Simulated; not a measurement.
# CCH3 on Nb(110), longbridge start, 2x2 cell: work function, bands and core levels, part 5 of 5

What would XPS and UPS show for CCH3 on Nb(110), longbridge start, 2x2 cell?

DFT, PBE, plane-wave PAW, default files, scalar-relativistic.

So far, work function, upper face (eV): step 2 (the clean face) 4.48; step 3 (relaxation) 3.91; step 4 (bands by layer) 3.90.

## (6) A slab without images along the normal

Cutting the Coulomb interaction along the normal removes the images by another route.

input.yaml reads:

```yaml
crystal:
  lattice:
    - [6.62, 0.0, 0.0]
    - [3.31, 4.6810468915, 0.0]
    - [0.0, 0.0, 24.9015703372]
  atoms:
    - { symbol: H, position: [0.4292983412, -6.95368e-05, 0.7070191987] }
    - { symbol: H, position: [0.1032518344, 0.1893259972, 0.7118354236] }
    - { symbol: H, position: [0.2923782033, 0.8108321199, 0.7118439113] }
    - { symbol: C, position: [0.2700568941, 2.15504e-05, 0.6937599228] }
    - { symbol: C, position: [0.2486348548, 5.2751e-06, 0.6330502274] }
    - { symbol: Nb, position: [-0.005095105, -1.73763e-05, 0.5814270742] }
    - { symbol: Nb, position: [0.5029514373, -1.79991e-05, 0.5808549818] }
    - { symbol: Nb, position: [0.011569852, 0.4744901721, 0.5812771664] }
    - { symbol: Nb, position: [0.4860747647, 0.5254769444, 0.5812753734] }
    - { symbol: Nb, position: [0.7498828132, 0.4994735027, 0.4897109251] }
    - { symbol: Nb, position: [0.2493961765, 0.5004501759, 0.4897106425] }
    - { symbol: Nb, position: [0.7490998335, -3.87323e-05, 0.4889159828] }
    - { symbol: Nb, position: [0.2498259758, -3.5709e-05, 0.4886415694] }
    - { symbol: Nb, position: [0.0, 0.0, 0.395176823] }
    - { symbol: Nb, position: [0.5, 0.0, 0.395176823] }
    - { symbol: Nb, position: [0.0, 0.5, 0.395176823] }
    - { symbol: Nb, position: [0.5, 0.5, 0.395176823] }
    - { symbol: Nb, position: [0.75, 0.5, 0.301185825] }
    - { symbol: Nb, position: [0.25, 0.5, 0.301185825] }
    - { symbol: Nb, position: [0.75, 0.0, 0.301185825] }
    - { symbol: Nb, position: [0.25, 0.0, 0.301185825] }
  periodic: [true, true, false]
kpoints:
  mp_grid: { grid: [8, 8, 1] }
scf:
  occupations: { method: fermi_dirac, width: 0.05 }
  n_extra_bands: 22
hamiltonian:
  xc: pbe
  pseudopotentials: { kind: paw }
output:
  forces: true
  write_potential: true
  volumetric_format: []
  dos:
    projected:
      site_lists:
        adsorbate: [0, 1, 2, 3, 4]
        layer_1: [5, 6, 7, 8]
        layer_2: [9, 10, 11, 12]
        layer_3: [13, 14, 15, 16]
        other_layers: [17, 18, 19, 20]
    de: 0.05
    e_range: [-30, 12]
    method: { smearing: { sigma: 0.15, scheme: gaussian } }
```

The run is started by

```console
$ dft run input.yaml --threads 8 --pin off --max-ram 20480MiB --backend cpu --events-out ev --progress --plain --runs-dir out
```

Numbers of over 12 decimals in the logs are rounded to 6 here.

What it wrote:

```text
Warning: crystal.periodic: the lattice vector that does not repeat stood 0.000° off the slab's normal, 24.902 Å along it as the deck builds it. The run solves the slab on a vector along the normal, 44.252 Å long, with every atom where it was (on the deck's vector they left 14.68 Å outside them, and the widest stretch free of ions among them is 2.34 Å). A fractional position that the run reports is one of the run's ce [...]
crystal.periodic: the lattice vector that does not repeat stood 0.000° off the slab's normal, 24.902 Å along it as the deck builds it. The run solves the slab on a vector along the normal, 44.252 Å long, with every atom where it was (on the deck's vector they left 14.68 Å outside them, and the widest stretch free of ions among them is 2.34 Å). A fractional position that the run reports is one of the run's cell, which [...]
[...]
Crystal: 21 atoms, lattice volume = 1371.306 Å³
Basis set: ecut = 420 eV, 26907 PW (Γ), exchange–correlation on 90×80×600 points (8 copies of the dense FFT grid, shifted against one another)
Bands: 132, of which v1, the nominal top of the filled ones, is band 110 counted from 1 (109 counted from 0)
Symmetry: 1 space group operations
[...]
k-points: 34 of 64 (time reversal used)
[...]
SCF iter   1: F=—  HF=-73379.397330 eV  |F-HF|=—  |Δ(HF+E_count)|=         —  Δρ=7.17e-3  dr2=1.52e1  ethr=1.77e-3  ⟨swp⟩=11.6  Hψ=26112  notcnv=0  defer=96
[...]
SCF iter   9: F=-73379.017718 eV  HF=-73379.017718 eV  |F-HF|=4.11e-8  |Δ(HF+E_count)|=   1.12e-7  Δρ=6.60e-7  dr2=2.30e-8  ethr=4.57e-11  ⟨swp⟩=34.6  Hψ=52314  notcnv=0
SCF 1 converged in 9 iterations: F = -73379.017718 eV  dr2 = 2.30e-8
[...]
SCF converged after 9 iterations
Free energy (F): -73379.017718 eV
[...]
Internal energy: -73378.833445 eV  (E = F + TS)
E sigma→0 (E₀):  -73378.925581 eV
Entropy (-TS):   -0.184273 eV (-8.775 meV/atom)
Fermi energy:    -4.221994 eV
[...]
--- Forces (eV/Å), atoms counted from 1 ---
  atom   1  H      0.00657931    -0.00002128     0.00913696
  atom   2  H      0.00269853    -0.00338724     0.00641501
  atom   3  H      0.00272079     0.00338492     0.00634332
  atom   4  C     -0.00533696     0.00004428    -0.00319041
  atom   5  C      0.00078434     0.00000880    -0.03150044
  atom   6  Nb    -0.01945766    -0.00029201     0.02460181
  atom   7  Nb     0.02354554    -0.00031288     0.00844808
  atom   8  Nb    -0.00125769     0.01986238    -0.00339649
  atom   9  Nb    -0.00120566    -0.02004840    -0.00332680
  atom  10  Nb     0.00295588    -0.00256781     0.01358527
  atom  11  Nb     0.00297613     0.00373764     0.01360854
  atom  12  Nb    -0.00492510     0.00039301    -0.03213816
  atom  13  Nb    -0.00205850     0.00049669    -0.00336568
  atom  14  Nb    -0.01368675    -0.00031871    -0.48921955
  atom  15  Nb    -0.00859536    -0.00032061    -0.50021237
  atom  16  Nb    -0.00074177    -0.01428654    -0.31331265
  atom  17  Nb    -0.00073616     0.01357031    -0.31340138
  atom  18  Nb     0.00425357    -0.00891777     0.39817420
  atom  19  Nb     0.00432428     0.00894659     0.39817625
  atom  20  Nb     0.00199275     0.00001675     0.37071586
  atom  21  Nb     0.00516821     0.00001334     0.44392598
  max |Σ_I F_I| component: 6.74e-5 eV/Å
--- Band table (eV; the first three rows and the last of 34) ---
  k-point 0: bands = [... 106 lower, -4.0637, -3.9986, -3.8398, -3.7574, -3.7264, -3.4266, -3.3832, -2.6066, ... 18 higher]
  k-point 1: bands = [... 106 lower, -4.0690, -4.0148, -3.9942, -3.8601, -3.7838, -3.5899, -3.4768, -3.0558, ... 18 higher]
  k-point 2: bands = [... 106 lower, -4.2436, -4.1535, -4.1351, -4.0178, -3.9026, -3.8051, -3.7201, -3.6364, ... 18 higher]
  k-point 33: bands = [... 106 lower, -4.6311, -4.5707, -4.5614, -4.5254, -4.4966, -4.3675, -4.0838, -4.0029, ... 18 higher]
  the weakly bound empty levels are not read free of the cell's end (no_gap_told)
```

Elapsed: 46 s, on 8 threads of AMD EPYC 9R45, shared host; peak memory 8.5 GiB; 6 min of CPU time.

Numbers from this step:

```yaml
free_energy: -73379.0177 eV
fermi_energy: -4.222 eV
```

The DOS has structure finer than the step of the table below, so its rows give means over 2 eV, whole bins alone (the curve runs from -30.0 to 1.52 eV). Peaks (eV: height): total -6.2: 13.1, -2.5: 22.9, -1.5: 31.4, -0.5: 29.0; Nb 4d -2.5: 18.6, -1.5: 29.6, -0.5: 24.7; Nb 5s -3.4: 4.63, -0.5: 2.95; C 2p -9.4: 1.75, -6.2: 8.42, -5.0: 2.79, -2.0: 1.13; Nb 5p* -2.5: 0.438, 0.1: 1.24, 0.8: 1.05, 1.4: 1.22.

* holds the states left over by the projection beside any projected weight of its own. Table of DOS by E, zero at the Fermi level; means over each step; 7 of 8 lines; values in states/eV/cell:

| E (eV) | total | Nb 4d | Nb 5s | C 2p | Nb 5p* | H 1s | C 2s |
| --- | --- | --- | --- | --- | --- | --- | --- |
| -16 | 0 | 0 | 0 | 0 | 0 | 0 | 0 |
| -14 | 1.000 | 0.0239 | 0.0198 | 0.0766 | 0.00301 | 0.245 | 0.619 |
| -12 | 0 | 0 | 0 | 0 | 0 | 0 | 0 |
| -10 | 0.999 | 0.101 | 0.0624 | 0.246 | 0.0248 | 0.130 | 0.435 |
| -8 | 0.00137 | 1.4e-4 | 8.2e-5 | 3.4e-4 | 3.5e-5 | 1.8e-4 | 6.0e-4 |
| -6 | 2.69 | 0.139 | 0.306 | 1.57 | 0.0521 | 0.623 | 0.00270 |
| -4 | 6.48 | 3.38 | 2.42 | 0.480 | 0.133 | 0.0640 | 0.0133 |
| -2 | 21.8 | 18.9 | 1.66 | 0.698 | 0.404 | 0.116 | 0.0212 |
| 0 | 20.2 | 17.0 | 1.87 | 0.345 | 0.884 | 0.0476 | 0.0399 |

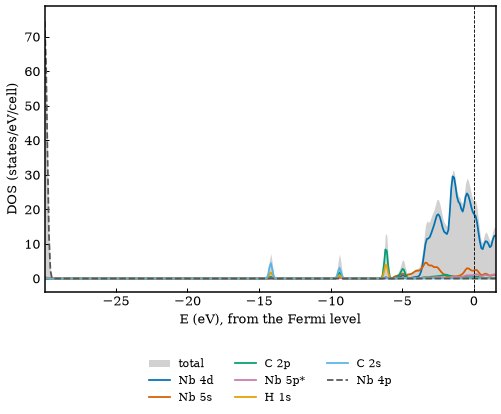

DOS against E.

Simulated valence spectra by photon energy, shown to 13 eV, since a deeper line would dwarf them at some energies; the 100 % can be that line's tail at the edge; this run's widths, added to any smearing of the DOS itself: Gaussian 0.2 eV, Lorentzian 0.1 eV plus 0.08 an eV of depth. Table of intensity by binding energy, zero at the Fermi level; values in % of the maximum within 13 eV:

| binding energy (eV) | 21.2 eV | 60 eV | 1486.7 eV | 5950 eV |
| --- | --- | --- | --- | --- |
| 0 | 45.9 | 28.5 | 46.3 | 48.8 |
| 2 | 70.5 | 61.2 | 63.2 | 61.7 |
| 4 | 10.7 | 14.7 | 11.0 | 28.9 |
| 6 | 30.8 | 91.4 | 2.36 | 4.86 |
| 8 | 2.06 | 7.93 | 1.08 | 2.15 |
| 10 | 3.07 | 17.5 | 2.00 | 3.49 |
| 12 | - | 4.35 | 0.909 | 2.11 |

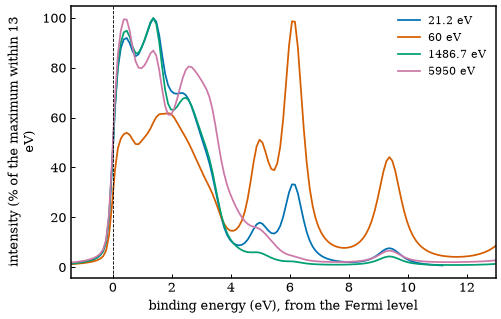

Intensity against binding energy.

The planar mean, electrostatic potential oscillates, so the rows of the table below give means over windows of 2.36 Å about each position, cut where the curve ends. Its maxima inside the range that stand out by 2 % of the span (Å: eV): 8.7: -1.04, 11.1: -1.12, 13.3: -1.56, 16.5: 2.95. Its minima: 7.5: -21.7, 9.9: -21.4, 12.2: -21.3, 14.5: -21.6, 17.6: -0.221.

From the Fermi level. The planar mean, electrostatic potential by z; means over each step:

| z (Å) | planar mean, electrostatic potential (eV) |
| --- | --- |
| 1.18 | 4.54 |
| 3.54 | 4.52 |
| 5.90 | 0.307 |
| 8.26 | -10.9 |
| 10.62 | -10.8 |
| 12.98 | -11.3 |
| 15.34 | -8.09 |
| 17.70 | 2.02 |
| 20.06 | 3.89 |
| 22.42 | 3.90 |
| 24.78 | 3.90 |
| 27.14 | 3.90 |
| 29.50 | 3.90 |
| 31.86 | 3.90 |
| 34.22 | 4.08 |
| 36.58 | 4.54 |
| 38.94 | 4.54 |
| 41.30 | 4.54 |
| 43.66 | 4.54 |

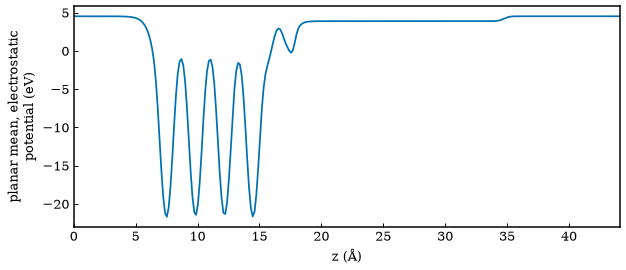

Planar mean, electrostatic potential against z.

Spectra as before, but with a recipe of its own (widths, and in some runs the light), which changes peak heights and what is resolved: Gaussian 0.2 eV, Lorentzian 0.1 eV plus 0.08 times the binding energy, linear light, analyser at 30°, emission 60° from the normal, Fermi edge at 300 K; some photon energies differ too.

The two runs compared:

| quantity | this run | base run | difference |
| --- | --- | --- | --- |
| work function, upper face (eV) | 3.9029 | 3.903 | -1.0e-4 |
| work function, lower face (eV) | 4.541 | 4.5407 | 3.0e-4 |

The work function move by 0.00 eV at most against the base run, so this change doesn't matter for them.

## (7) What came out

```yaml
work_function: 3.90 eV (other face 4.54 eV)
change_from_the_clean_face: -0.58 eV
nb_4d_centre_of_the_filled_part_above_minus_10_ev_from_the_plotted_curve_layer_1: -1.73 eV
nb_4d_centre_of_the_filled_part_above_minus_10_ev_from_the_plotted_curve_layer_3: -1.69 eV
c_core_shifts_among_the_listed_atoms_from_the_last_listed_one: +0.00 to +2.11 eV
nb_core_shifts_among_the_listed_atoms_from_the_last_listed_one: +0.00 to +0.21 eV
```

What this shows: The Fermi level of CCH3 on Nb(110), longbridge start, 2x2 cell lies 3.90 eV (other face 4.54 eV) below the vacuum, a change of -0.58 eV from the clean face. Only the strongest levels a point were stored, too few to count surface states. After relaxation C5 stands 1.29 Å above the top layer, bonded to 4 Nb atoms at 2.12 to 2.57 Å. The bare lower face differs from the lower face of the clean 1×1 slab by 0.00 eV, a measure of the error from mesh and slab. Core shifts: C +0.00 to +2.11 eV; Nb +0.00 to +0.21 eV. Among the sites run, the most bound C 1s level is that of C4 (adsorbate), bonded to 3 H and 1 C; the least bound, 2.11 eV shallower, that of C5 (adsorbate), bonded to 4 Nb and 1 C. That is the order that electronegative neighbours give as a rule, though screening of the hole enters too. Among the sites run, the most bound Nb 3d level is that of Nb8 (layer 1), bonded to 10 Nb and 1 C; the least bound, 0.21 eV shallower, that of Nb14 (layer 3), bonded to 14 Nb. At 21.2 eV the valence spectrum has its highest listed peaks within 10.8 eV at 0.5 eV (Nb 4d), 1.4 eV (Nb 4d) and 2.4 eV (Nb 4d). At 1486.7 eV the valence spectrum has its highest listed peaks within 13 eV at 0.5 eV (Nb 4d), 1.4 eV (Nb 4d) and 2.5 eV (Nb 4d). The shell named is the one with most of the intensity, cross sections included, not always the one with most states there. In the main run, from 1486.7 eV towards hard X-rays the Nb 5s share grows by 16 points, as its cross section falls more slowly with photon energy than those of the shells it gains on. With Coulomb interaction cut along the normal, the work function stays within 0.02 eV. The window's lower edge cuts through the Nb 4p line, so its counts, centres and shares of the area are artefacts of the cut. The slab's own atoms span 7.0 Å, so bulk bands appear as a few quantum-well levels, and states of the two faces can mix. The program warns of density or levels in the vacuum in some of these runs, so vacuum levels and energy differences can be a little off.

[Logs are printed without paths, hosts, clocks, repeated set-up lines and the standing remarks that a program may print on its own settings, such as how far it seeks lower states.]

[Hosts, paths, dates, database ids (printed as entryN), source tags and the programs' standing remarks are cut or masked in the printed files.]

[Maps of the electrostatic potential energy from the program leave out the sawtooth potential of an applied field or a dipole correction, so their vacuum need not be flat; work functions include it.]
